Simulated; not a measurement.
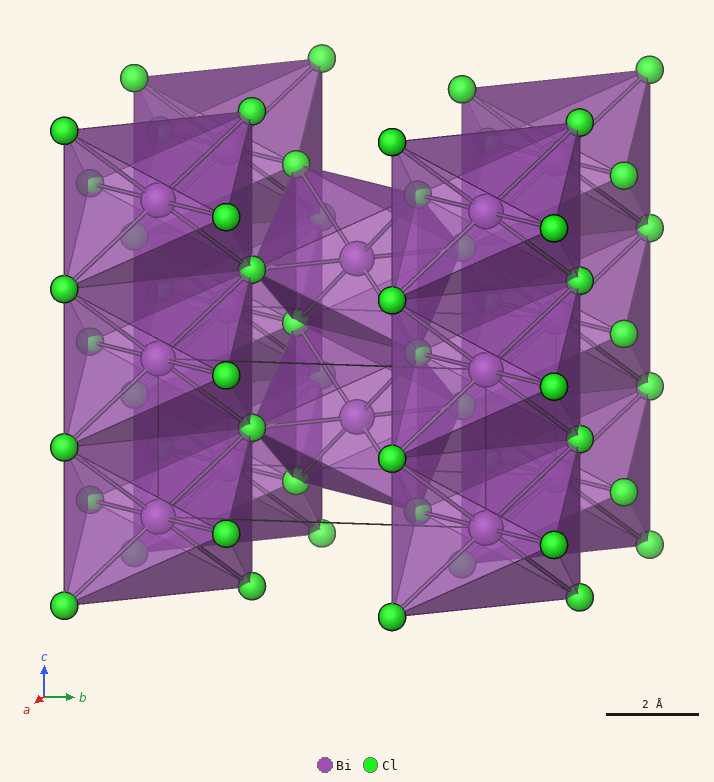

Figure 1. The structure (polyhedral view of the cell of the calculation, repeated 1 × 1 × 2, seen slightly off an axis; polyhedra are completed across the faces of the cell).

**BiCl2: single-point calculation**

BiCl2 (6 atoms in the cell), computed with DFT, PBE, plane waves, PAW, no spin polarisation.

The structure was made by swapping elements on the sites of another compound; it need not be a known phase.

### Output
```
Engine: dft, x86_64-unknown-linux-gnu
Pseudopotentials: kind: paw
Pseudopotential: Bi, paw, valence charge 15, recommended cutoff 420 eV (normal), Bi.paw
Pseudopotential: Cl, paw, valence charge 7, recommended cutoff 420 eV (normal), Cl.paw
Functional definition: PBE
  parameter kappa = 0.804
  parameter beta = 0.06672455060314922
  exchange = pbe_x(kappa = kappa, mu = beta*pi^2/3)
  correlation = pbe_c(beta = beta)
Crystal: 6 atoms, lattice volume = 188.528 Å³
Basis set: ecut = 420 eV, 3691 PW (Γ), exchange–correlation on 100×100×48 points (8 copies of the dense FFT grid, shifted against one another)
Bands: 35, of which v1, the nominal top of the filled ones, is band 29 counted from 1 (28 counted from 0)
Symmetry: 16 space group operations
Space group: P42/mnm (ITA 136), of the structure as read, at distance tolerance 5.7e-5 Å
k-points: 50 of 288
Non-local potential: Bi, projectors of the file, l = 0: 2, l = 1: 2, l = 2: 2, l = 3: 2
Non-local potential: Cl, projectors of the file, l = 0: 2, l = 1: 2, l = 2: 2
PAW form: soft (Blöchl's): semilocal exchange-correlation on the pseudo side does not see the compensation charge
PAW one-centre angular grid: Bi, 590 points (default); XC on 64 Gauss nodes
PAW one-centre angular grid: Cl, 110 points (default); XC on 64 Gauss nodes
Initial density: superposition of atomic densities (neutral atoms: chi_scale 0, normalization atom), corrected by the library's trained network
Initial wavefunctions: pseudopotential atomic-orbital guess
Functional: x = pbe(κ = 0.804, μ = 0.2195149727645171), c = pbe(β = 0.06672455060314922)
SCF iter   1: F=—  HF=-29115.315845 eV  |F-HF|=—  |Δ(HF+E_count)|=         —  Δρ=2.59e-3  dr2=2.25e-2  ethr=1.77e-3  ⟨swp⟩=7.3  Hψ=8077  notcnv=0
preconditioner: auto → LDOS  [insulator: Δε(μ)=0.125 eV  Ē_g=9.532 eV  σ=0.100 eV  W_gap=0.59  n_scr=38 (ndim 8)  ℏωp=16.7 eV  f_vac=0.143  D(μ)=0.92/eV (n_scr^D=4)  ε∞_Penn≈4.1  β→1.0]
SCF iter   2: F=—  HF=-29115.310535 eV  |F-HF|=—  |Δ(HF+E_count)|=   5.31e-3  Δρ=1.81e-3  dr2=9.51e-3  ethr=3.88e-5  ⟨swp⟩=2.1  Hψ=3017  notcnv=0  defer=49
SCF iter   3: F=—  HF=-29115.307617 eV  |F-HF|=—  |Δ(HF+E_count)|=   2.92e-3  Δρ=3.62e-4  dr2=3.16e-4  ethr=1.64e-5  ⟨swp⟩=2.0  Hψ=2572  notcnv=0
automatic band count: iteration 3 solves 34 bands in place of 35: the levels show a gap, and the empty bands left out lie too high to hold charge; the band table lists the bands solved (type scf.n_extra_bands for more)
SCF iter   4: F=—  HF=-29115.307547 eV  |F-HF|=—  |Δ(HF+E_count)|=   6.96e-5  Δρ=5.59e-5  dr2=3.78e-6  ethr=5.45e-7  ⟨swp⟩=2.0  Hψ=2395  notcnv=0
SCF iter   5: F=—  HF=-29115.307535 eV  |F-HF|=—  |Δ(HF+E_count)|=   1.24e-5  Δρ=1.29e-5  dr2=3.09e-7  ethr=6.52e-9  ⟨swp⟩=2.0  Hψ=2721  notcnv=0
SCF iter   6: F=-29115.307535 eV  HF=-29115.307535 eV  |F-HF|=1.75e-10  |Δ(HF+E_count)|=   2.53e-8  Δρ=2.93e-6  dr2=1.50e-8  ethr=1.72e-10  ⟨swp⟩=6.9  Hψ=8108  notcnv=0
SCF 1 converged in 6 iterations: F = -29115.307535 eV  dr2 = 1.50e-8
  greatest PAW one-centre occupation: 0.990 electrons in one spin orbital (limit 2), on the Bi atom at site 0 (counted from 0), in its partial waves of l = 2
SCF converged after 6 iterations
Free energy (F): -29115.307535 eV
Harris-Foulkes:  -29115.307535 eV  (|F-HF|=1.75e-10)
Internal energy: -29115.303155 eV  (E = F + TS)
E sigma→0 (E₀):  -29115.305345 eV
Entropy (-TS):   -0.004380 eV (-0.730 meV/atom)
Fermi energy:    5.147072 eV
--- Per-component energies (eV) ---
  E_band       = -441.060252
  E_kinetic    = 1242.272913
  E_local      = -4946.804846  (includes V_loc(G=0)·N_el)
  E_nonlocal   = 1238.120867
  E_hartree    = 1679.345375
  E_xc         = -730.179996
  E_vxc        = -774.737041  (∫ρ·V_xc dr)
  E_paw        = -23961.950159  (= ΣΔE_a)
  E_vpaw       = -558.601590  (= ΣTr[D̂ρ^β])
  E_aug_tail   = -0.000475  (compensation charges beyond the density's cutoff)
  E_ewald      = -3636.106834
  E_smearing   = -0.004380  (= −TS)
  E_closure    = -0.000000  (closes the sum)
  Σ components = -29115.307535   (vs F -29115.307535, Δ=0.00e0)
--- Forces (eV/Å), atoms counted from 1 ---
  atom   1  Bi     0.00000000    -0.00000000     0.00000000
  atom   2  Bi     0.00000000     0.00000000     0.00000000
  atom   3  Cl     0.00124461     0.00124461     0.00000000
  atom   4  Cl    -0.00124461    -0.00124461     0.00000000
  atom   5  Cl     0.00124461    -0.00124461     0.00000000
  atom   6  Cl    -0.00124461     0.00124461     0.00000000
  max |Σ_I F_I| component: 6.94e-18 eV/Å
--- Stress (GPa, compression-positive) ---
        0.027151       0.000000       0.000000
        0.000000       0.027151       0.000000
        0.000000       0.000000      -0.000185
  P = ⅓ Tr σ = 0.0180 GPa (0.180 kbar)
--- Band table (eV; the first three rows and the last of 50) ---
  k-point 0: bands = ["-18.8029", "-18.7905", "-18.7726", "-18.7718", "-18.6547", "-18.6540", "-18.6396", "-18.6396", "-18.5812", "-18.5812", "-11.0853", "-10.5087", "-10.5087", "-10.2131", "-7.1496", "-5.4078", "-0.8074", "-0.8074", "0.9830", "1.3230", "1.9614", "1.9614", "2.0712", "2.4268", "2.5491", "2.5491", "2.6393", "2.8845", "4.8813", "4.8813", "7.6090", "8.4313", "8.4313", "9.0115"]
  k-point 1: bands = ["-18.8012", "-18.7896", "-18.7720", "-18.7712", "-18.6471", "-18.6471", "-18.6356", "-18.6351", "-18.5870", "-18.5870", "-11.0074", "-10.4643", "-10.4643", "-10.1920", "-7.0134", "-5.3603", "-0.7006", "-0.7006", "1.0678", "1.2098", "1.6055", "1.9786", "1.9786", "2.0735", "2.0735", "2.3882", "2.4184", "2.9342", "5.2233", "5.2233", "6.6245", "7.7273", "8.3468", "8.3468"]
  k-point 2: bands = ["-18.7969", "-18.7879", "-18.7706", "-18.7700", "-18.6650", "-18.6650", "-18.6011", "-18.6011", "-18.5893", "-18.5891", "-10.7975", "-10.3537", "-10.3537", "-10.1546", "-6.6249", "-5.2633", "-0.4165", "-0.4165", "0.7473", "0.8269", "1.2051", "1.2051", "1.3039", "1.8653", "2.0122", "2.0122", "2.3704", "2.7852", "5.2587", "5.8414", "5.8414", "6.0121", "8.0341", "8.0341"]
  k-point 49: bands = ["-18.7885", "-18.7885", "-18.7683", "-18.7683", "-18.6901", "-18.6901", "-18.6208", "-18.6208", "-18.5236", "-18.5236", "-10.2832", "-10.2832", "-10.1923", "-10.1923", "-5.5594", "-5.5594", "0.0321", "0.0321", "0.2014", "0.2014", "0.2273", "0.2273", "1.1619", "1.1619", "2.0905", "2.0905", "2.1519", "2.1519", "4.7438", "4.7438", "6.1955", "6.1955", "7.4805", "7.4805"]
```

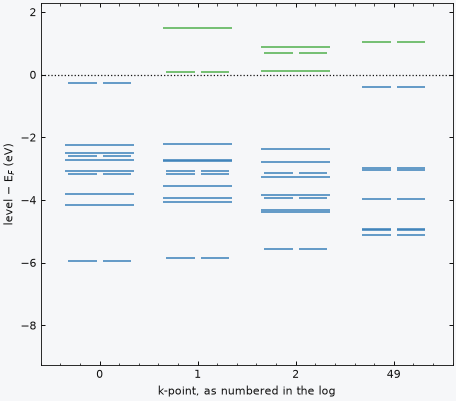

Figure 2. Kohn–Sham levels near the Fermi level (dotted) at the few k-points that the log prints; levels within 0.02 eV of each other stand side by side. The system is metallic on the full mesh.

The run was set up as follows.

### Input file
```yaml
crystal:
  lattice:
    - [7.3309209484, 0.0, 0.0]
    - [0.0, 7.3309209484, 0.0]
    - [0.0, 0.0, 3.5079856354]
  atoms:
    - { symbol: Bi, position: [0.0, 0.0, 0.0] }
    - { symbol: Bi, position: [0.5, 0.5, 0.5] }
    - { symbol: Cl, position: [0.2641348454, 0.2641348454, 0.0] }
    - { symbol: Cl, position: [0.7358651546, 0.7358651546, 0.0] }
    - { symbol: Cl, position: [0.7641348454, 0.2358651546, 0.5] }
    - { symbol: Cl, position: [0.2358651546, 0.7641348454, 0.5] }
basis:
  ecutwfc: 420
kpoints:
  mp_grid: { grid: [6, 6, 8] }
hamiltonian:
  xc: pbe
scf:
  occupations: { method: gaussian, width: 0.1 }
  lower_state_search: standard
output:
  forces: true
  eigenvalues: true
  stress: true
```

Run as:
```bash
dft run input.yaml --threads 1 --pin off --max-ram 2560MiB --backend cpu --events-out ev --progress --plain --runs-dir out
```

### Results in brief

| quantity | value |
| --- | --- |
| outcome | converged |
| space group (tolerance 0.01 Å) | P4₂/mnm (136) |
| electrons treated | 58 |
| free energy | −29115.3075 eV |
| Fermi energy | 5.147 eV |
| gap on the k-point mesh | none (metallic) |
| pressure | 0.02 GPa |
| largest force (length of the vector) | 0.002 eV/Å |
| hardware | 1 thread of Intel Xeon (Sapphire Rapids), 192 GiB of memory available, shared host |
| wall time | 14 s |
| peak memory | 0.57 GiB |

### Notes

Settings chosen away from the usual ones: scf.lower_state_search set to standard. Spin–orbit coupling is left out, which matters for Bi.
